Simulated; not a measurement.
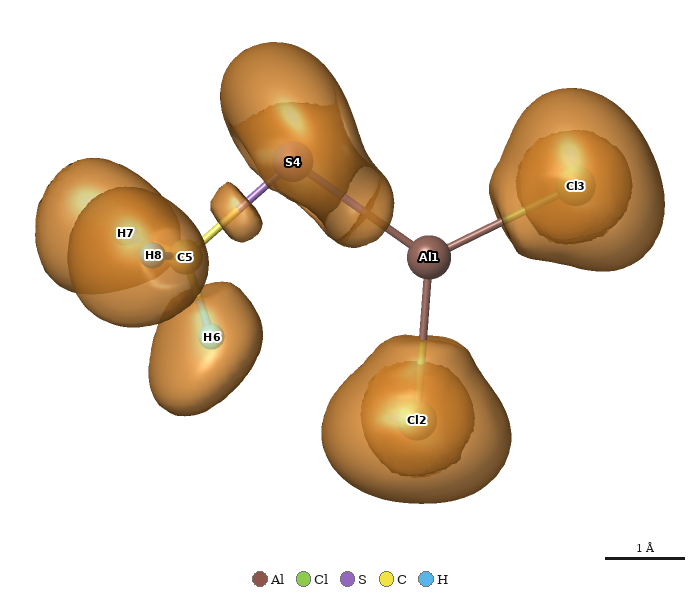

Figure. CH3AlCl2S (AlCl2(SMe)). Isosurface of the ELF at 0.8 (orange), seen across its widest extent. Only the valence region is drawn (cores and ρ < 0.01 e/Å³ removed).

Geometry: r2SCAN-D4/def2-SVP.

All numbers below come from RKS PBE0-D4/def2-TZVP.

```csv
atom,x (Å),y (Å),z (Å)
Al,0.2857,1.4917,-0.7291
Cl,2.2664,1.1600,-0.1172
Cl,-0.2009,3.2510,-1.7477
S,-1.2645,0.0453,-0.3371
C,-0.3909,-1.2818,0.5934
H,0.6927,-1.1114,0.6399
H,-0.5888,-2.2353,0.0856
H,-0.7997,-1.3194,1.6121
```

> Where are the electrons localised?

At this value the surface marks out one region between bonded C–S atoms (shared pairs), three regions around hydrogen nuclei, two regions on Cl in which the atom's valence shell and bonds are merged and one region on S in which the atom's valence shell and bonds are merged. Profiles from the grid: C–S (1.84 Å): the ELF peaks at about 0.90 between the atoms: a covalent bond. Al–Cl (2.09 Å): the ELF peaks at about 0.85 in the valence shell of Cl, 0.9 Å from its nucleus, and is about 0.80 at the midpoint.

Run time: a run of the PBE0-D4/def2-TZVP single point behind this (8 atoms in its input) needed 2.7 s of wall time on 4 threads of Arm Neoverse V2. Command: `dft run in.yaml --threads 4 --pin off --events-out ev --progress --plain --max-ram 3916MiB`. The host was shared with other jobs. The program was a development build.
